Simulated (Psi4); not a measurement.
**Run report: B₃H₃O₃, geometry relaxation**

System: B₃H₃O₃.
Method: B3LYP/6-31G**, RKS, dispersion D3(BJ) (Psi4 1.11).

The geometry comes from this level: PBE0-D4/def2-TZVP.

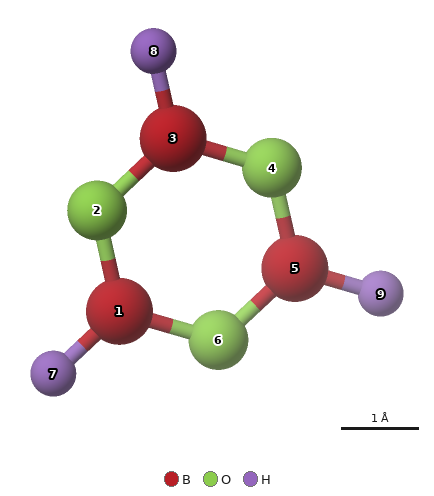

The starting structure (ball-and-stick view, seen at a tilt; atoms are numbered from 1 in the order of the input).

## Input file (run.py)
```python
import numpy as np
from ase.calculators.psi4 import Psi4
from ase import Atoms
from ase.optimize import BFGSLineSearch

atoms = Atoms(['B', 'O', 'B', 'O', 'B', 'O', 'H', 'H', 'H'], positions=[
    [1.301600, 0.115800, -0.424700],
    [0.612800, -1.053500, -0.624800],
    [-0.686900, -1.172700, -0.202300],
    [-1.297400, -0.115400, 0.423200],
    [-0.614800, 1.056900, 0.626900],
    [0.684600, 1.168900, 0.201600],
    [2.429300, 0.216200, -0.792600],
    [-1.281900, -2.188700, -0.377500],
    [-1.147300, 1.972500, 1.170100],
])
calc = Psi4(atoms=atoms, method='b3lyp-d3bj', basis='6-31G**', memory='1600MB', num_threads=1, charge=0, multiplicity=1, label='b3h3o3')
atoms.calc = calc

opt = BFGSLineSearch(atoms)
done = opt.run(fmax=0.05, steps=40)
print('converged:', done)
for s, p in zip(atoms.symbols, atoms.positions):
    print(f'{s:2s} {p[0]:12.6f} {p[1]:12.6f} {p[2]:12.6f}')
```

Machine: 1 thread of AMD EPYC (Zen 3), 192 GiB of memory available, shared host.

Launch command:
```bash
python run.py
```

## What the program printed
```
gradient() will perform analytic gradient computation.

   => Loading Basis Set <=

    Name: 6-31G**
    Role: ORBITAL
    Keyword: BASIS

   => B3LYP-D3(BJ): Empirical Dispersion <=

        s6 =       1.000000
        s8 =       1.988900
        a1 =       0.398100
        a2 =       4.421100

         ---------------------------------------------------------
                                   SCF
                              RKS Reference
                        1 Threads,   1525 MiB Core
         ---------------------------------------------------------

  ==> Geometry <==

    Molecular point group: c1
    Full point group: C1

    Geometry (in Angstrom), charge = 0, multiplicity = 1:

       Center              X                  Y                   Z               Mass
    ------------   -----------------  -----------------  -----------------  -----------------
         B            1.305697884278     0.116247501160    -0.425959002850    11.009305360000
         O            0.615021923832    -1.057370989749    -0.627091971392    15.994914619570
         B           -0.688974569852    -1.176298753314    -0.202885046900    11.009305360000
         O           -1.302277982144    -0.115938992767     0.424757756322    15.994914619570
         B           -0.616603631385     1.060214868342     0.628851283148    11.009305360000
         O            0.687165800595     1.173190901039     0.202325157237    15.994914619570
         H            2.429363125985     0.216231870955    -0.792598726282     1.007825032230
         H           -1.281920215254    -2.188728797269    -0.377494232600     1.007825032230
         H           -1.147317851998     1.972599520976     1.170157696895     1.007825032230

  Running in c1 symmetry.

  Rotational constants: A =      0.19456  B =      0.19454  C =      0.09727 [cm^-1]
  Rotational constants: A =   5832.69977  B =   5832.19382  C =   2916.22340 [MHz]
  Nuclear repulsion =  200.913387054080943

  Charge       = 0
  Multiplicity = 1
  Electrons    = 42
  Nalpha       = 21
  Nbeta        = 21

  ==> Algorithm <==

  SCF Algorithm Type is DF.
  DIIS enabled.
  MOM disabled.
  Fractional occupation disabled.
  Guess Type is SAD.
  Energy threshold   = 1.00e-08
  Density threshold  = 1.00e-08
  Integral threshold = 1.00e-12

  ==> Primary Basis <==

  Basis Set: 6-31G**
    Blend: 6-31G**
    Number of shells: 45
    Number of basis functions: 105
    Number of Cartesian functions: 105
    Spherical Harmonics?: false
    Max angular momentum: 2

  ==> DFT Potential <==

   => LibXC <=

    Version 7.1.2

   => Composite Functional: B3LYP-D3BJ2B <=

    B3LYP-d3bj2b Hyb-GGA Exchange-Correlation Functional

    Deriv               =              1
    GGA                 =           TRUE
    Meta                =          FALSE

    Exchange Hybrid     =           TRUE
    MP2 Hybrid          =          FALSE

   => Exchange Functionals <=

    0.0800   Slater exchange
    0.7200         Becke 88

   => Exact (HF) Exchange <=

    0.2000               HF

   => Correlation Functionals <=

    0.1900   Vosko, Wilk & Nusair (VWN5_RPA)
    0.8100   Lee, Yang & Parr

   => LibXC Density Thresholds  <==

    XC_HYB_GGA_XC_B3LYP:  1.00E-15

   => Molecular Quadrature <=

    Radial Scheme          =       TREUTLER
    Pruning Scheme         =           NONE
    Nuclear Scheme         =       TREUTLER

    Blocking Scheme        =         OCTREE
    BS radius alpha        =              1
    Pruning alpha          =              1
    Radial Points          =             75
    Spherical Points       =            302
    Total Points           =         190128
    Total Blocks           =           1450
    Max Points             =            256
    Max Functions          =            104
    Weights Tolerance      =       1.00E-15

   => Loading Basis Set <=

    Name: (6-31G** AUX)
    Role: JKFIT
    Keyword: DF_BASIS_SCF

  ==> Integral Setup <==

  DFHelper Memory: AOs need 0.050 GiB; user supplied 0.638 GiB.
  SCF_SUBTYPE=INCORE selected. In-core MEM_DF algorithm will be used.
  Using in-core AOs.

  ==> MemDFJK: Density-Fitted J/K Matrices <==

    J tasked:                   Yes
    K tasked:                   Yes
    wK tasked:                   No
    Memory [MiB]:               653
    Algorithm:                 Core
    Schwarz Cutoff:           1E-12
    Mask sparsity (%):       1.3243
    Fitting Condition:        1E-10

   => Auxiliary Basis Set <=

  Basis Set: (6-31G** AUX)
    Blend: CC-PVDZ-JKFIT
    Number of shells: 171
    Number of basis functions: 561
    Number of Cartesian functions: 561
    Spherical Harmonics?: false
    Max angular momentum: 3

  Cached 100.0% of DFT collocation blocks in 0.480 [GiB].

  Minimum eigenvalue in the overlap matrix is 6.0181677282E-03.
  Reciprocal condition number of the overlap matrix is 7.9441265451E-04.
    Using symmetric orthogonalization.

  ==> Pre-Iterations <==

  SCF Guess: Superposition of Atomic Densities via on-the-fly atomic UHF (no occupation information).

   -------------------------
    Irrep   Nso     Nmo
   -------------------------
     A        105     105
   -------------------------
    Total     105     105
   -------------------------

  ==> Iterations <==

                           Total Energy        Delta E     RMS |[F,P]|

   @DF-RKS iter SAD:  -301.55956747409238   -3.01560e+02   0.00000e+00
   @DF-RKS iter   1:  -302.05054818707038   -4.90981e-01   8.40096e-03 DIIS/ADIIS
   @DF-RKS iter   2:  -301.67603495360316    3.74513e-01   1.26721e-02 DIIS/ADIIS
   @DF-RKS iter   3:  -302.33131335506528   -6.55278e-01   4.70591e-04 DIIS/ADIIS
   @DF-RKS iter   4:  -302.33254856098046   -1.23521e-03   1.02525e-04 DIIS/ADIIS
   @DF-RKS iter   5:  -302.33260822875855   -5.96678e-05   2.51570e-05 DIIS
   @DF-RKS iter   6:  -302.33261146182133   -3.23306e-06   2.67114e-06 DIIS
   @DF-RKS iter   7:  -302.33261147861009   -1.67888e-08   2.07204e-06 DIIS
   @DF-RKS iter   8:  -302.33261149559735   -1.69873e-08   2.66785e-07 DIIS
   @DF-RKS iter   9:  -302.33261149591362   -3.16277e-10   1.23222e-08 DIIS
   @DF-RKS iter  10:  -302.33261149591425   -6.25278e-13   2.24181e-09 DIIS
  Energy and wave function converged.

  ==> Post-Iterations <==

   Electrons on quadrature grid:
      Ntotal   =   42.0000102779 ; deviation = 1.028e-05

    Orbital Energies [Eh]
    ---------------------

    Doubly Occupied:

       1A    -19.186735     2A    -19.186700     3A    -19.186693
       4A     -6.823484     5A     -6.823464     6A     -6.823398
       7A     -1.087816     8A     -1.028708     9A     -1.028653
      10A     -0.602271    11A     -0.602205    12A     -0.544811
      13A     -0.503791    14A     -0.461006    15A     -0.405560
      16A     -0.405544    17A     -0.403709    18A     -0.381291
      19A     -0.381234    20A     -0.337561    21A     -0.337527

    Virtual:

      22A     -0.017989    23A     -0.017928    24A      0.060516
      25A      0.110826    26A      0.149829    27A      0.149833
      28A      0.223121    29A      0.223142    30A      0.236937
      31A      0.244355    32A      0.328402    33A      0.328422
      34A      0.380034    35A      0.435573    36A      0.435592
      37A      0.448705    38A      0.448740    39A      0.481123
      40A      0.486759    41A      0.486792    42A      0.613742
      43A      0.657838    44A      0.707462    45A      0.707489
      46A      0.854189    47A      0.889173    48A      0.889212
      49A      0.942234    50A      0.942247    51A      1.004144
      52A      1.008012    53A      1.076327    54A      1.092923
      55A      1.092935    56A      1.178784    57A      1.199151
      58A      1.199181    59A      1.212840    60A      1.288463
      61A      1.288483    62A      1.308619    63A      1.387851
      64A      1.387882    65A      1.462650    66A      1.495637
      67A      1.495675    68A      1.680373    69A      1.680431
      70A      1.708183    71A      1.714454    72A      1.736112
      73A      1.736139    74A      1.800990    75A      1.801036
      76A      2.004481    77A      2.004530    78A      2.082007
      79A      2.190676    80A      2.190867    81A      2.261316
      82A      2.261434    83A      2.373569    84A      2.373634
      85A      2.442730    86A      2.500777    87A      2.513106
      88A      2.559118    89A      2.566760    90A      2.566788
      91A      2.772087    92A      2.772189    93A      2.905733
      94A      2.905829    95A      2.976399    96A      3.048098
      97A      3.199649    98A      3.199722    99A      3.411080
     100A      3.540030   101A      3.540043   102A      3.667833
     103A      4.068261   104A      4.068310   105A      4.138509

    Final Occupation by Irrep:
              A
    DOCC [    21 ]
    NA   [    21 ]
    NB   [    21 ]

  @DF-RKS Final Energy:  -302.33261149591425

   => Energetics <=

    Nuclear Repulsion Energy =            200.9133870540809426
    One-Electron Energy =                -810.5571122699591342
    Two-Electron Energy =                 339.0824039753592274
    DFT Exchange-Correlation Energy =     -31.7605862287600935
    Empirical Dispersion Energy =          -0.0107040266351327
    VV10 Nonlocal Energy =                  0.0000000000000000
    Total Energy =                       -302.3326114959142501

Computation Completed

Properties will be evaluated at   0.000000,   0.000000,   0.000000 [a0]

Properties computed using the SCF density matrix

 Multipole Moments:

 ------------------------------------------------------------------------------------
     Multipole            Electronic (a.u.)      Nuclear  (a.u.)        Total (a.u.)
 ------------------------------------------------------------------------------------

 L = 1.  Multiply by 2.5417464519 to convert [e a0] to [Debye]
 Dipole X            :          0.0004331            0.0000027            0.0004357
 Dipole Y            :          0.0008060           -0.0000604            0.0007456
 Dipole Z            :          0.0000395            0.0000537            0.0000932
 Magnitude           :                                                    0.0008686

 ------------------------------------------------------------------------------------

	total time  =          9 seconds =       0.15 minutes

         ------------------------------------------------------------
                                   SCF GRAD
         ------------------------------------------------------------

  ==> Geometry <==

    Molecular point group: c1
    Full point group: C1

    Geometry (in Angstrom), charge = 0, multiplicity = 1:

       Center              X                  Y                   Z               Mass
    ------------   -----------------  -----------------  -----------------  -----------------
         B            1.305697884278     0.116247501160    -0.425959002850    11.009305360000
         O            0.615021923832    -1.057370989749    -0.627091971392    15.994914619570
         B           -0.688974569852    -1.176298753314    -0.202885046900    11.009305360000
         O           -1.302277982144    -0.115938992767     0.424757756322    15.994914619570
         B           -0.616603631385     1.060214868342     0.628851283148    11.009305360000
         O            0.687165800595     1.173190901039     0.202325157237    15.994914619570
         H            2.429363125985     0.216231870955    -0.792598726282     1.007825032230
         H           -1.281920215254    -2.188728797269    -0.377494232600     1.007825032230
         H           -1.147317851998     1.972599520976     1.170157696895     1.007825032230

  Nuclear repulsion =  200.913387054080943

  ==> Basis Set <==

  Basis Set: 6-31G**
    Blend: 6-31G**
    Number of shells: 45
    Number of basis functions: 105
    Number of Cartesian functions: 105
    Spherical Harmonics?: false
    Max angular momentum: 2

  ==> DFJKGrad: Density-Fitted SCF Gradients <==

    Gradient:                    1
    J tasked:                  Yes
    K tasked:                  Yes
    wK tasked:                  No
    Integrals threads:           1
    Memory [MiB]:             1144
    Schwarz Cutoff:          1E-12
    Fitting Condition:       1E-10

   => Auxiliary Basis Set <=

  Basis Set: (6-31G** AUX)
    Blend: CC-PVDZ-JKFIT
    Number of shells: 171
    Number of basis functions: 561
    Number of Cartesian functions: 561
    Spherical Harmonics?: false
    Max angular momentum: 3

  ==> DFT Potential <==

   => LibXC <=

    Version 7.1.2

   => Composite Functional: B3LYP-D3BJ2B <=

    B3LYP-d3bj2b Hyb-GGA Exchange-Correlation Functional

    Deriv               =              1
    GGA                 =           TRUE
    Meta                =          FALSE

    Exchange Hybrid     =           TRUE
    MP2 Hybrid          =          FALSE

   => Exchange Functionals <=

    0.0800   Slater exchange
    0.7200         Becke 88

   => Exact (HF) Exchange <=

    0.2000               HF

   => Correlation Functionals <=

    0.1900   Vosko, Wilk & Nusair (VWN5_RPA)
    0.8100   Lee, Yang & Parr

   => LibXC Density Thresholds  <==

    XC_HYB_GGA_XC_B3LYP:  1.00E-15

   => Molecular Quadrature <=

    Radial Scheme          =       TREUTLER
    Pruning Scheme         =           NONE
    Nuclear Scheme         =       TREUTLER

    Blocking Scheme        =         OCTREE
    BS radius alpha        =              1
    Pruning alpha          =              1
    Radial Points          =             75
    Spherical Points       =            302
    Total Points           =         190128
    Total Blocks           =           1450
    Max Points             =            256
    Max Functions          =            104
    Weights Tolerance      =       1.00E-15

  -Total Gradient:
     Atom            X                  Y                   Z
    ------   -----------------  -----------------  -----------------
       1       -0.000170658875     0.000078277873     0.000087133219
       2       -0.000132048068    -0.000259794911    -0.000046852538
       3        0.000131001797     0.000232466235     0.000037169704
       4       -0.000256693499    -0.000252843638    -0.000004679070
       5        0.000188547540    -0.000061355954    -0.000092185151
       6        0.000016289715     0.000059598151     0.000018347198
       7       -0.000349228041    -0.000031327320     0.000114420574
       8        0.000183753823     0.000316991067     0.000056913292
       9        0.000158518151    -0.000273085147    -0.000160483800

	total time  =          3 seconds =       0.05 minutes
```

## Standard output
```
Step[ FC]     Time          Energy          fmax
BFGSLineSearch:    0[  0] 00:50:56    -8226.885854       0.3056
BFGSLineSearch:    1[  2] 00:51:34    -8226.889019       0.0748
BFGSLineSearch:    2[  4] 00:52:13    -8226.889399       0.0191
converged: True
B      1.305673     0.116217    -0.425980
O      0.614997    -1.057402    -0.627113
B     -0.688999    -1.176330    -0.202906
O     -1.302303    -0.115970     0.424737
B     -0.616629     1.060184     0.628830
O      0.687141     1.173160     0.202304
H      2.429338     0.216201    -0.792620
H     -1.281945    -2.188760    -0.377515
H     -1.147343     1.972569     1.170137
```

## Trajectory as extended XYZ (Å, eV, eV/Å), 5 frames, from step=0 to step=4
```
9
Properties=species:S:1:pos:R:3:forces:R:3 step=0 energy=-8226.88592
B     1.3016    0.1158   -0.4247    0.2898   0.0276  -0.0930
O     0.6128   -1.0535   -0.6248    0.0901  -0.1537  -0.0922
B    -0.6869   -1.1727   -0.2023   -0.1507  -0.2597  -0.0444
O    -1.2974   -0.1154    0.4232   -0.1935  -0.0170   0.0628
B    -0.6148    1.0569    0.6269   -0.1341   0.2344   0.1386
O     0.6846    1.1689    0.2016    0.1052   0.1747   0.0286
H     2.4293    0.2162   -0.7926   -0.0757  -0.0068   0.0245
H    -1.2819   -2.1887   -0.3775    0.0388   0.0669   0.0114
H    -1.1473    1.9725    1.1701    0.0345  -0.0599  -0.0356
9
Properties=species:S:1:pos:R:3:forces:R:3 step=1 energy=-8226.78720
B     1.3305    0.1185   -0.4340   -1.8754  -0.1705   0.6094
O     0.6217   -1.0690   -0.6340   -0.2715   0.4667   0.2776
B    -0.7021   -1.1988   -0.2067    0.9821   1.6862   0.2917
O    -1.3168   -0.1172    0.4295    0.5904   0.0539  -0.1911
B    -0.6283    1.0802    0.6408    0.8828  -1.5200  -0.9021
O     0.6950    1.1863    0.2045   -0.3190  -0.5252  -0.0857
H     2.4216    0.2154   -0.7902    0.8759   0.0776  -0.2857
H    -1.2781   -2.1821   -0.3764   -0.4572  -0.7816  -0.1348
H    -1.1439    1.9664    1.1665   -0.4082   0.7041   0.4173
9
Properties=species:S:1:pos:R:3:forces:R:3 step=2 energy=-8226.88909
B     1.3059    0.1162   -0.4261   -0.0306  -0.0017   0.0109
O     0.6141   -1.0558   -0.6262    0.0294  -0.0566  -0.0328
B    -0.6892   -1.1766   -0.2030    0.0167   0.0283   0.0054
O    -1.3003   -0.1157    0.4241   -0.0709  -0.0120   0.0207
B    -0.6168    1.0604    0.6290    0.0165  -0.0252  -0.0154
O     0.6862    1.1715    0.2020    0.0333   0.0570   0.0096
H     2.4282    0.2161   -0.7922    0.0541   0.0047  -0.0178
H    -1.2813   -2.1877   -0.3773   -0.0288  -0.0489  -0.0085
H    -1.1468    1.9716    1.1696   -0.0257   0.0444   0.0262
9
Properties=species:S:1:pos:R:3:forces:R:3 step=3 energy=-8226.88609
B     1.3050    0.1164   -0.4256    0.1337  -0.0102  -0.0530
O     0.6178   -1.0623   -0.6301   -0.0940   0.2071   0.1139
B    -0.6884   -1.1753   -0.2027   -0.0819  -0.1414  -0.0256
O    -1.3086   -0.1168    0.4267    0.2547   0.0557  -0.0698
B    -0.6160    1.0597    0.6284   -0.0908   0.0928   0.0678
O     0.6903    1.1786    0.2032   -0.1223  -0.2079  -0.0351
H     2.4332    0.2167   -0.7938   -0.0948  -0.0080   0.0314
H    -1.2838   -2.1919   -0.3781    0.0513   0.0858   0.0146
H    -1.1490    1.9758    1.1720    0.0472  -0.0807  -0.0479
9
Properties=species:S:1:pos:R:3:forces:R:3 step=4 energy=-8226.88947
B     1.3057    0.1162   -0.4260    0.0088  -0.0040  -0.0045
O     0.6150   -1.0574   -0.6271    0.0068   0.0134   0.0024
B    -0.6890   -1.1763   -0.2029   -0.0067  -0.0120  -0.0019
O    -1.3023   -0.1159    0.4247    0.0132   0.0130   0.0002
B    -0.6166    1.0602    0.6288   -0.0097   0.0032   0.0047
O     0.6872    1.1732    0.2023   -0.0008  -0.0031  -0.0009
H     2.4294    0.2162   -0.7926    0.0180   0.0016  -0.0059
H    -1.2819   -2.1887   -0.3775   -0.0095  -0.0163  -0.0029
H    -1.1473    1.9726    1.1701   -0.0081   0.0140   0.0083
```

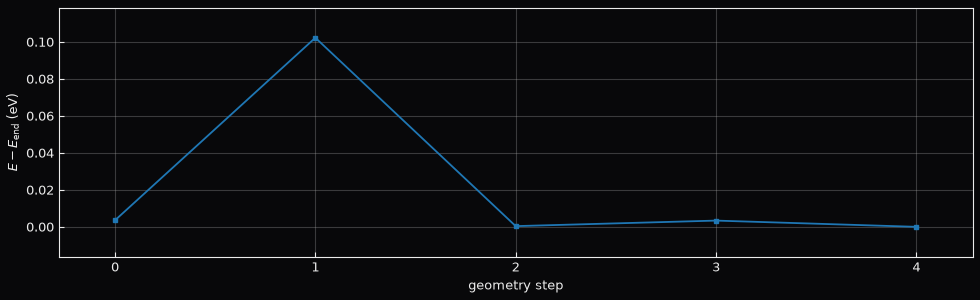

Progress of the relaxation, step by step (steps are counted from 0). The energy falls by 0.004 eV in 4 geometry steps. The largest force component goes from 0.29 to 0.018 eV/Å. The largest moves after the best rigid fit, 0.005 Å, are those of O2, O4 and O6. Largest moves by element: O 0.005 Å, B 0.004 Å. H stays in place. Among the contacts that change: B1–O2 1.372 → 1.377 Å, B1–H7 1.190 → 1.186 Å. (Atoms are counted from 1 in the order of the input.)

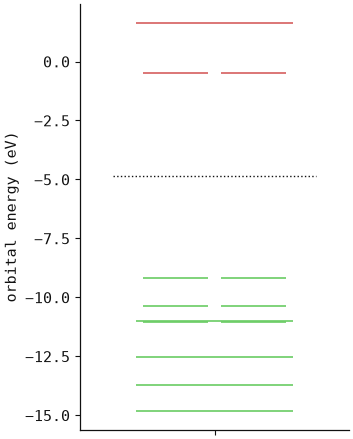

Orbital energies near the frontier; the dotted line parts filled from empty levels, and levels within 0.02 eV of each other stand side by side. Highest filled −9.18 eV, lowest empty −0.49 eV, 8.69 eV apart.

## Results in brief

```json
{"quantity": "outcome", "value": "converged"}
{"quantity": "total energy", "value": "−302.332611 hartree"}
{"quantity": "dispersion energy", "value": "−0.010704 hartree"}
{"quantity": "basis functions", "value": "105"}
{"quantity": "HOMO", "value": "−9.18 eV"}
{"quantity": "LUMO", "value": "−0.49 eV"}
{"quantity": "dipole moment", "value": "0.00 D"}
{"quantity": "wall time", "value": "95 s"}
{"quantity": "peak memory", "value": "0.98 GiB"}
```
